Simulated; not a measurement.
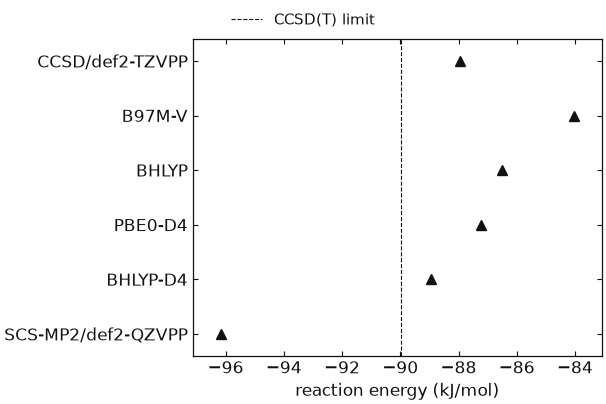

Electronic reaction energy of B₂H₃Cl (BBCl) + H₂S (S) → BH₂SCl (SBCl) + BH₃ (B) (SMILES in brackets) at several levels (functionals in def2-TZVPP unless a basis is named), isolated molecules at PBE0-D4 triple-zeta geometries, minima by their frequencies, no zero-point or thermal terms. The line is frozen-core CCSD(T) at the basis limit (MP2 extrapolated from triple and quadruple zeta, plus CCSD(T) less MP2 in a smaller set). No dispersion term is added to BHLYP. The distance of CCSD/def2-TZVPP and SCS-MP2/def2-QZVPP to the limit includes basis error.

Which level comes closest to the line (CCSD(T) limit), and which misses most?

Closest BHLYP-D4 (−88.9 kJ/mol), against −90.0 kJ/mol; farthest SCS-MP2/def2-QZVPP (−96.2 kJ/mol).

What range do the values span, the line included?

From −96.2 kJ/mol (SCS-MP2/def2-QZVPP) to −84.0 kJ/mol (B97M-V).
